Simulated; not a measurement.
# Geometry relaxation, with input and output: MgO (part 1 of 2)

- system: MgO (slab, 4 atoms in the cell)
- method: DFT PBE+D3(BJ), scalar-relativistic, plane waves, PAW, no spin polarisation

The input holds or restrains some coordinates. Forces given for the steps count only the free coordinates.

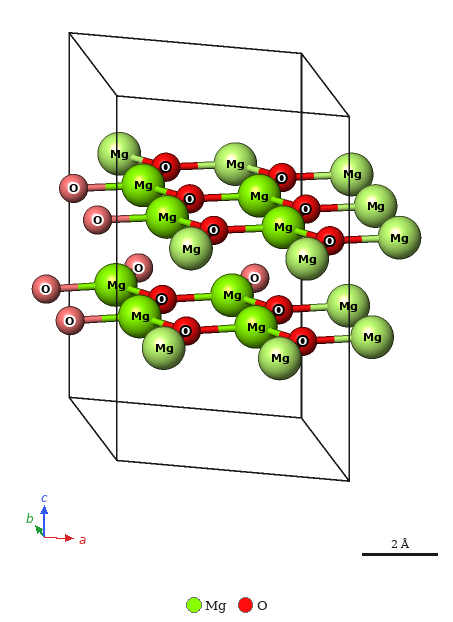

**Figure 1.** The input geometry (ball-and-stick view of the 2 × 2 repeat of the cell, with the vacuum cut short, seen slightly off an axis; neighbours outside the cell are drawn fainter). An atom can appear more than once, as a periodic image. Near neighbours in the periodic cell (some may lie outside the picture): Mg has 3 O at 1.90 Å; O has 3 Mg at 1.90 Å.

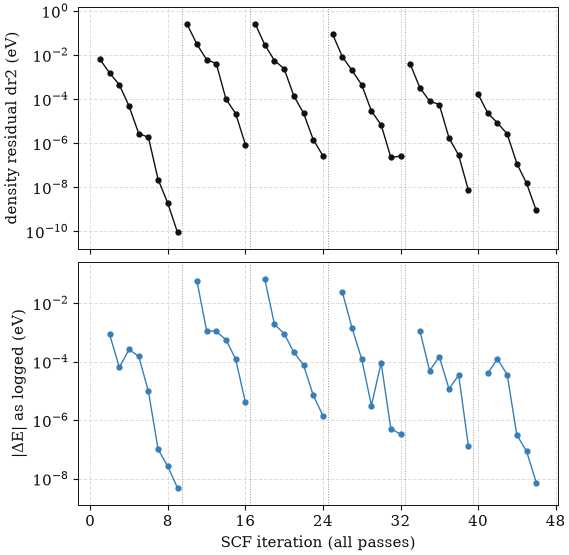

**Figure 2.** Convergence of the self-consistent field: density residual dr2 and size of the energy change against the SCF iteration. The dotted lines part the SCF passes of the relaxation: geometry steps, rejected trials and re-solves on a re-selected basis. The 6 passes take 7 to 9 iterations each, 46 in all.

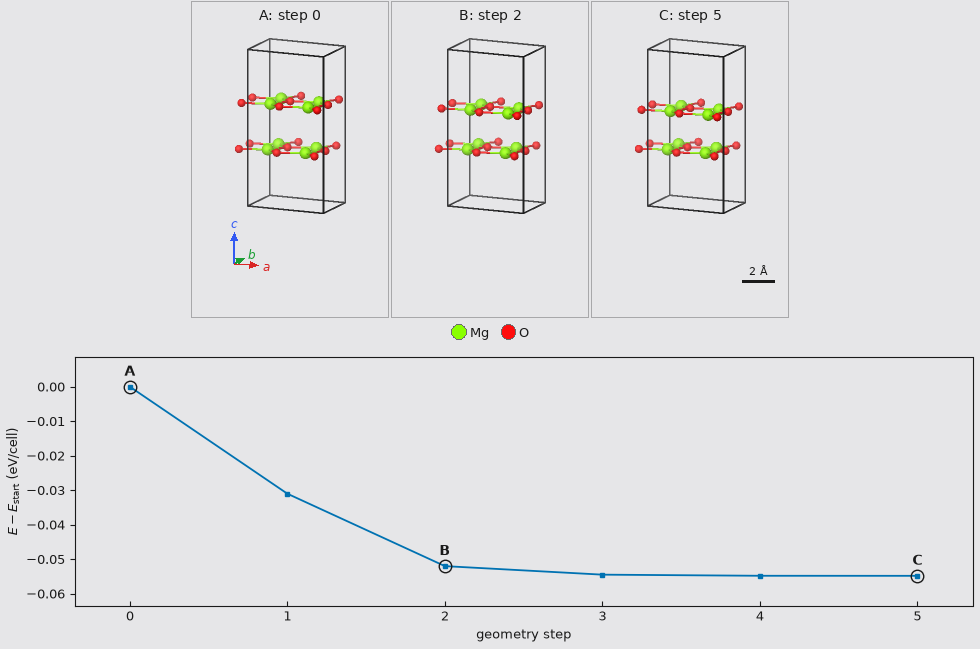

**Figure 3.** Frames of the restrained relaxation (ball-and-stick view of the 2 × 2 repeat of the cell, with the vacuum cut short, with bonded neighbours outside it, seen slightly off an axis) above the curves, on which the letters mark them (the first geometry is step 0 here and step 1 in the log).

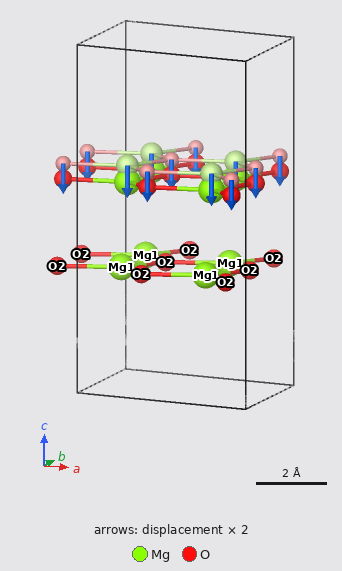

**Figure 4.** Start (faint) and end (solid) with the displacements as blue arrows, magnified 2 times (ball-and-stick view of the 2 × 2 repeat of the cell, with the vacuum cut short, with bonded neighbours outside it, seen slightly off an axis). After 5 geometry steps the energy has fallen by 54.8 meV per cell of the calculation. The largest force component goes from 0.16 to 0.0015 eV/Å. The atom that moves furthest is Mg3 (0.47 Å). Largest moves by element: Mg 0.47 Å, O 0.45 Å. The cell doesn't change. (Atoms are counted from 1 in the order of the input.)

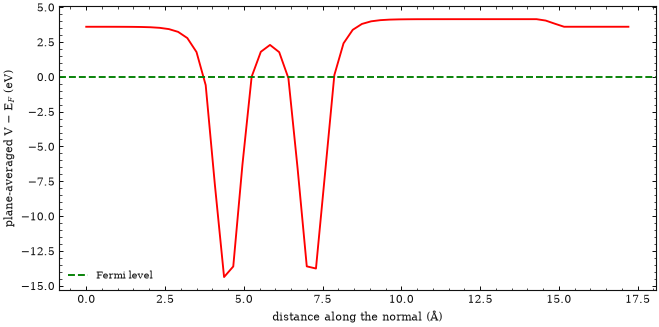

**Figure 5.** Plane average of the electrostatic potential energy of an electron across the cell, from the Fermi level. The vacuum level lies 4.14 eV above the Fermi level on the upper side and 3.59 eV on the lower.

These pictures come from the run below.

### Input
```yaml
crystal:
  lattice:
    - [3.2942178107, 0.0, 0.0]
    - [-1.6471089054, 2.8528763097, 0.0]
    - [0.0, 0.0, 17.5]
  atoms:
    - { symbol: Mg, position: [0.3333333333, 0.6666666667, 0.2571428571] }
    - { symbol: O, position: [0.6666666667, 0.3333333333, 0.2562606403] }
    - { symbol: Mg, position: [0.5, 1.3333333333, 0.434899627] }
    - { symbol: O, position: [0.8333333333, 1.0, 0.4357704207] }
basis:
  ecutwfc: 420
kpoints:
  mp_grid: { grid: [9, 9, 1] }
hamiltonian:
  xc: pbe
  dispersion: d3bj
scf:
  occupations: { method: gaussian, width: 0.05 }
output:
  forces: true
  eigenvalues: true
relax:
  adjacent_minimum: "off"
  f_tol: 0.003
  max_steps: 20
  constraints: [{ site: 0 }, { sites: [1, 2, 3], fix: xy }]
efield:
  axis: 3
  dipole_correction: true
  ramp_width: 0.04
```

Command:
```bash
dft run input.yaml --threads 1 --pin off --max-ram 3072MiB --backend cpu --events-out ev --progress --plain --runs-dir out
```

### Log
```
Engine: dft, x86_64-unknown-linux-gnu
Pseudopotentials: kind: paw
Pseudopotential: Mg, paw, valence charge 10, recommended cutoff 420 eV (normal), Mg.paw
Pseudopotential: O, paw, valence charge 6, recommended cutoff 420 eV (normal), O.paw
Functional definition: PBE
  parameter kappa = 0.804
  parameter beta = 0.06672455060314922
  exchange = pbe_x(kappa = kappa, mu = beta*pi^2/3)
  correlation = pbe_c(beta = beta)
Crystal: 4 atoms, lattice volume = 164.465 Å³
Basis set: ecut = 420 eV, 3287 PW (Γ), exchange–correlation on 48×48×240 points (8 copies of the dense FFT grid, shifted against one another)
Bands: 20, of which v1, the nominal top of the filled ones, is band 16 counted from 1 (15 counted from 0)
Symmetry: 1 space group operations
Space group: P1 (ITA 1), of the structure as read, at distance tolerance 5.5e-5 Å
k-points: 41 of 81 (time reversal used)
Non-local potential: Mg, projectors of the file, l = 0: 3, l = 1: 2, l = 2: 1
Non-local potential: O, projectors of the file, l = 0: 2, l = 1: 2, l = 2: 1
PAW form: soft (Blöchl's): semilocal exchange-correlation on the pseudo side does not see the compensation charge
PAW one-centre angular grid: Mg, 110 points (default); XC on 64 Gauss nodes
PAW one-centre angular grid: O, 110 points (default); XC on 64 Gauss nodes
Initial density: superposition of atomic densities (neutral atoms: chi_scale 0, normalization atom), corrected by the library's trained network
Initial wavefunctions: pseudopotential atomic-orbital guess
Functional: x = pbe(κ = 0.804, μ = 0.2195149727645171), c = pbe(β = 0.06672455060314922)
SCF iter   1: F=—  HF=-4987.051998 eV  |F-HF|=—  |Δ(HF+E_count)|=         —  Δρ=1.34e-3  dr2=6.35e-3  ethr=1.77e-3  p=-0.009 e·Å  D=-1.02e-2 V/Å  ΔV_dip=0.18 eV  dr2_dipole=5.79e-6  V_vac-E_F(+/−)=3.63/3.46 eV  ⟨swp⟩=6.2  Hψ=4284  notcnv=0
efield: sawtooth ramp at fractional position 0.8260 (placed from the atoms, in the widest stretch of the axis that holds none; the zero of the levels goes with the place), width 0.0400; the density the first Hamiltonian is built on has a dipole p = -0.009 e·Å; the dipole correction subtracts the counter field D = -1.02e-2 V/Å, which shifts the + side's vacuum level by +0.18 eV against the − side's; the planar-averaged density in the ramp window peaks in size at 3.7e-5 e/Å³
preconditioner: auto → none  [insulator: Δε(μ)=2.934 eV  Ē_g=11.266 eV  σ=0.050 eV  W_gap=1.00  n_scr=10 (ndim 8)  ℏωp=11.6 eV  f_vac=0.628  D(μ)=0.00/eV (n_scr^D=0)  ε∞_Penn≈2.1]
SCF iter   2: F=—  HF=-4987.051139 eV  |F-HF|=—  |Δ(HF+E_count)|=   8.59e-4  Δρ=1.03e-3  dr2=1.54e-3  ethr=1.98e-5  p=-0.008 e·Å  D=-8.40e-3 V/Å  ΔV_dip=0.15 eV  dr2_dipole=1.54e-7  V_vac-E_F(+/−)=3.91/3.76 eV  ⟨swp⟩=2.4  Hψ=1695  notcnv=0
SCF iter   3: F=—  HF=-4987.051203 eV  |F-HF|=—  |Δ(HF+E_count)|=   6.37e-5  Δρ=4.75e-4  dr2=4.47e-4  ethr=4.83e-6  p=-0.008 e·Å  D=-8.67e-3 V/Å  ΔV_dip=0.15 eV  dr2_dipole=1.68e-6  V_vac-E_F(+/−)=3.94/3.79 eV  ⟨swp⟩=2.0  Hψ=1257  notcnv=0
SCF iter   4: F=—  HF=-4987.051465 eV  |F-HF|=—  |Δ(HF+E_count)|=   2.62e-4  Δρ=1.71e-4  dr2=4.85e-5  ethr=1.40e-6  p=-0.007 e·Å  D=-7.64e-3 V/Å  ΔV_dip=0.13 eV  dr2_dipole=3.60e-7  V_vac-E_F(+/−)=4.01/3.88 eV  ⟨swp⟩=2.0  Hψ=1271  notcnv=0
SCF iter   5: F=—  HF=-4987.051617 eV  |F-HF|=—  |Δ(HF+E_count)|=   1.52e-4  Δρ=4.05e-5  dr2=2.75e-6  ethr=1.52e-7  p=-0.007 e·Å  D=-7.89e-3 V/Å  ΔV_dip=0.14 eV  dr2_dipole=3.91e-8  V_vac-E_F(+/−)=4.03/3.89 eV  ⟨swp⟩=2.0  Hψ=1257  notcnv=0
SCF iter   6: F=—  HF=-4987.051626 eV  |F-HF|=—  |Δ(HF+E_count)|=   9.74e-6  Δρ=3.41e-5  dr2=1.86e-6  ethr=8.60e-9  p=-0.007 e·Å  D=-7.71e-3 V/Å  ΔV_dip=0.13 eV  dr2_dipole=6.41e-8  V_vac-E_F(+/−)=4.04/3.90 eV  ⟨swp⟩=2.0  Hψ=1260  notcnv=0
iter 7 did not close the SCF: its close was put off until two iterations running show no level that it waits for move by more than its bar (scf_convergence_deferred on its scf_iter line)
SCF iter   7: F=-4987.051626 eV  HF=-4987.051626 eV  |F-HF|=2.50e-8  |Δ(HF+E_count)|=   1.01e-7  Δρ=5.08e-6  dr2=2.26e-8  ethr=7.03e-10  p=-0.007 e·Å  D=-7.80e-3 V/Å  ΔV_dip=0.14 eV  dr2_dipole=1.64e-11  V_vac-E_F(+/−)=4.04/3.90 eV  ⟨swp⟩=5.8  Hψ=4001  notcnv=0
iter 8 did not close the SCF: its close was put off until two iterations running show no level that it waits for move by more than its bar (scf_convergence_deferred on its scf_iter line)
SCF iter   8: F=-4987.051626 eV  HF=-4987.051626 eV  |F-HF|=4.52e-9  |Δ(HF+E_count)|=   2.64e-8  Δρ=1.45e-6  dr2=1.90e-9  ethr=7.07e-11  p=-0.007 e·Å  D=-7.80e-3 V/Å  ΔV_dip=0.14 eV  dr2_dipole=1.72e-11  V_vac-E_F(+/−)=4.04/3.90 eV  ⟨swp⟩=3.0  Hψ=3088  notcnv=0
SCF iter   9: F=-4987.051626 eV  HF=-4987.051626 eV  |F-HF|=2.77e-10  |Δ(HF+E_count)|=   4.84e-9  Δρ=2.86e-7  dr2=8.99e-11  ethr=5.93e-12  p=-0.007 e·Å  D=-7.81e-3 V/Å  ΔV_dip=0.14 eV  dr2_dipole=2.95e-12  V_vac-E_F(+/−)=4.04/3.90 eV  ⟨swp⟩=1.1  Hψ=2366  notcnv=0
SCF 1 converged in 9 iterations: F = -4987.051626 eV  dr2 = 8.99e-11
  greatest PAW one-centre occupation: 1.000 electrons in one spin orbital (limit 2), on the Mg atom at site 0 (counted from 0), in its partial waves of l = 1
relax step   1: F+E_penalty+E_count = -4987.05162641 eV  Δ(F+E_penalty+E_count) = +0.000e0 eV  max|allowed force component| = 1.645e-1 eV/Å  Δτ_max = 0.0000 Å  (9 SCF iters, dr2 threshold 2.25e-7 eV, accepted)
Initial density: handed on by an earlier stage of this run
Initial wavefunctions: those handed on with the density
iter 1 solved again at ethr=7.50e-4 eV; its pass at ethr=3.10e-3 eV (dr2=2.40e-1 eV) is discarded
SCF iter   1: F=—  HF=-4987.141744 eV  |F-HF|=—  |Δ(HF+E_count)|=         —  Δρ=9.02e-3  dr2=2.46e-1  ethr=7.50e-4  p=-0.007 e·Å  D=-7.80e-3 V/Å  ΔV_dip=0.14 eV  dr2_dipole=2.93e-4  V_vac-E_F(+/−)=4.02/3.88 eV  ⟨swp⟩=1.0  Hψ=4191  notcnv=0
efield: sawtooth ramp at fractional position 0.8260 (handed on by an earlier solve), width 0.0400; the density the first Hamiltonian is built on has a dipole p = -0.007 e·Å; the dipole correction subtracts the counter field D = -7.80e-3 V/Å, which shifts the + side's vacuum level by +0.14 eV against the − side's; the planar-averaged density in the ramp window peaks in size at 4.2e-6 e/Å³
preconditioner: auto → none  [insulator: Δε(μ)=2.991 eV  Ē_g=11.562 eV  σ=0.050 eV  W_gap=1.00  n_scr=10 (ndim 8)  ℏωp=11.6 eV  f_vac=0.647  D(μ)=0.00/eV (n_scr^D=0)  ε∞_Penn≈2.0]
SCF iter   2: F=—  HF=-4987.083159 eV  |F-HF|=—  |Δ(HF+E_count)|=   5.86e-2  Δρ=3.84e-3  dr2=3.10e-2  ethr=7.50e-4  p=0.004 e·Å  D=4.89e-3 V/Å  ΔV_dip=-0.09 eV  dr2_dipole=1.14e-3  V_vac-E_F(+/−)=3.51/3.59 eV  ⟨swp⟩=3.1  Hψ=1360  notcnv=0
SCF iter   3: F=—  HF=-4987.081996 eV  |F-HF|=—  |Δ(HF+E_count)|=   1.16e-3  Δρ=2.10e-3  dr2=6.23e-3  ethr=9.70e-5  p=-0.015 e·Å  D=-1.67e-2 V/Å  ΔV_dip=0.29 eV  dr2_dipole=1.60e-4  V_vac-E_F(+/−)=3.96/3.67 eV  ⟨swp⟩=2.7  Hψ=1394  notcnv=0
SCF iter   4: F=—  HF=-4987.083077 eV  |F-HF|=—  |Δ(HF+E_count)|=   1.08e-3  Δρ=1.58e-3  dr2=4.10e-3  ethr=1.95e-5  p=-0.027 e·Å  D=-2.98e-2 V/Å  ΔV_dip=0.52 eV  dr2_dipole=8.20e-5  V_vac-E_F(+/−)=4.13/3.61 eV  ⟨swp⟩=2.1  Hψ=1387  notcnv=0
SCF iter   5: F=—  HF=-4987.082510 eV  |F-HF|=—  |Δ(HF+E_count)|=   5.67e-4  Δρ=3.37e-4  dr2=9.93e-5  ethr=1.28e-5  p=-0.026 e·Å  D=-2.81e-2 V/Å  ΔV_dip=0.49 eV  dr2_dipole=5.49e-6  V_vac-E_F(+/−)=4.15/3.65 eV  ⟨swp⟩=2.0  Hψ=1181  notcnv=0
SCF iter   6: F=—  HF=-4987.082631 eV  |F-HF|=—  |Δ(HF+E_count)|=   1.22e-4  Δρ=1.10e-4  dr2=2.22e-5  ethr=3.10e-7  p=-0.028 e·Å  D=-3.08e-2 V/Å  ΔV_dip=0.54 eV  dr2_dipole=2.98e-6  V_vac-E_F(+/−)=4.18/3.64 eV  ⟨swp⟩=2.0  Hψ=1196  notcnv=0
SCF iter   7: F=-4987.082636 eV  HF=-4987.082636 eV  |F-HF|=6.93e-7  |Δ(HF+E_count)|=   4.08e-6  Δρ=2.83e-5  dr2=8.70e-7  ethr=5.28e-9  p=-0.028 e·Å  D=-3.03e-2 V/Å  ΔV_dip=0.53 eV  dr2_dipole=7.37e-9  V_vac-E_F(+/−)=4.17/3.64 eV  ⟨swp⟩=5.8  Hψ=4134  notcnv=0
SCF 2 converged in 7 iterations: F = -4987.082636 eV  dr2 = 8.70e-7
relax step   2: F+E_penalty+E_count = -4987.08263627 eV  Δ(F+E_penalty+E_count) = -3.101e-2 eV  max|allowed force component| = 8.503e-2 eV/Å  Δτ_max = 0.1928 Å  (7 SCF iters, dr2 threshold 1.69e-6 eV, accepted)
iter 1 solved again at ethr=8.22e-4 eV; its pass at ethr=3.10e-3 eV (dr2=2.63e-1 eV) is discarded
SCF iter   1: F=—  HF=-4987.171842 eV  |F-HF|=—  |Δ(HF+E_count)|=         —  Δρ=9.61e-3  dr2=2.68e-1  ethr=8.22e-4  p=-0.028 e·Å  D=-3.03e-2 V/Å  ΔV_dip=0.53 eV  dr2_dipole=4.21e-3  V_vac-E_F(+/−)=4.17/3.64 eV  ⟨swp⟩=1.0  Hψ=4166  notcnv=0
efield: sawtooth ramp at fractional position 0.8260 (handed on by an earlier solve), width 0.0400; the density the first Hamiltonian is built on has a dipole p = -0.028 e·Å; the dipole correction subtracts the counter field D = -3.03e-2 V/Å, which shifts the + side's vacuum level by +0.53 eV against the − side's; the planar-averaged density in the ramp window peaks in size at 4.6e-6 e/Å³
preconditioner: auto → none  [insulator: Δε(μ)=2.948 eV  Ē_g=11.643 eV  σ=0.050 eV  W_gap=1.00  n_scr=10 (ndim 8)  ℏωp=11.6 eV  f_vac=0.657  D(μ)=0.00/eV (n_scr^D=0)  ε∞_Penn≈2.0]
SCF iter   2: F=—  HF=-4987.104729 eV  |F-HF|=—  |Δ(HF+E_count)|=   6.71e-2  Δρ=3.64e-3  dr2=2.93e-2  ethr=8.22e-4  p=0.016 e·Å  D=1.78e-2 V/Å  ΔV_dip=-0.31 eV  dr2_dipole=3.98e-3  V_vac-E_F(+/−)=3.38/3.69 eV  ⟨swp⟩=3.3  Hψ=1654  notcnv=0
SCF iter   3: F=—  HF=-4987.102838 eV  |F-HF|=—  |Δ(HF+E_count)|=   1.89e-3  Δρ=2.03e-3  dr2=5.64e-3  ethr=9.17e-5  p=-0.021 e·Å  D=-2.32e-2 V/Å  ΔV_dip=0.41 eV  dr2_dipole=3.31e-7  V_vac-E_F(+/−)=3.98/3.58 eV  ⟨swp⟩=2.6  Hψ=1553  notcnv=0
SCF iter   4: F=—  HF=-4987.103749 eV  |F-HF|=—  |Δ(HF+E_count)|=   9.10e-4  Δρ=1.27e-3  dr2=2.40e-3  ethr=1.76e-5  p=-0.024 e·Å  D=-2.68e-2 V/Å  ΔV_dip=0.47 eV  dr2_dipole=1.03e-6  V_vac-E_F(+/−)=4.08/3.61 eV  ⟨swp⟩=2.1  Hψ=1329  notcnv=0
SCF iter   5: F=—  HF=-4987.103539 eV  |F-HF|=—  |Δ(HF+E_count)|=   2.10e-4  Δρ=3.13e-4  dr2=1.39e-4  ethr=7.50e-6  p=-0.026 e·Å  D=-2.85e-2 V/Å  ΔV_dip=0.50 eV  dr2_dipole=2.46e-5  V_vac-E_F(+/−)=4.12/3.62 eV  ⟨swp⟩=2.0  Hψ=1147  notcnv=0
SCF iter   6: F=—  HF=-4987.103615 eV  |F-HF|=—  |Δ(HF+E_count)|=   7.63e-5  Δρ=1.22e-4  dr2=2.31e-5  ethr=4.35e-7  p=-0.029 e·Å  D=-3.20e-2 V/Å  ΔV_dip=0.56 eV  dr2_dipole=2.28e-6  V_vac-E_F(+/−)=4.15/3.59 eV  ⟨swp⟩=2.0  Hψ=1072  notcnv=0
SCF iter   7: F=—  HF=-4987.103622 eV  |F-HF|=—  |Δ(HF+E_count)|=   7.22e-6  Δρ=3.50e-5  dr2=1.46e-6  ethr=7.22e-8  p=-0.029 e·Å  D=-3.17e-2 V/Å  ΔV_dip=0.55 eV  dr2_dipole=5.43e-8  V_vac-E_F(+/−)=4.15/3.60 eV  ⟨swp⟩=2.0  Hψ=1148  notcnv=0
SCF iter   8: F=-4987.103624 eV  HF=-4987.103624 eV  |F-HF|=1.80e-7  |Δ(HF+E_count)|=   1.41e-6  Δρ=1.52e-5  dr2=2.69e-7  ethr=1.41e-9  p=-0.029 e·Å  D=-3.16e-2 V/Å  ΔV_dip=0.55 eV  dr2_dipole=1.32e-9  V_vac-E_F(+/−)=4.15/3.60 eV  ⟨swp⟩=7.7  Hψ=3650  notcnv=0
SCF 3 converged in 8 iterations: F = -4987.103624 eV  dr2 = 2.69e-7
```

The PBE+D3(BJ) relaxation behind this (4 atoms in its input) took 78 s of wall time on one thread of Intel Xeon Platinum 8375C (Ice Lake), with a peak memory of 0.48 GiB. The host was shared with other jobs. The program was a development build.
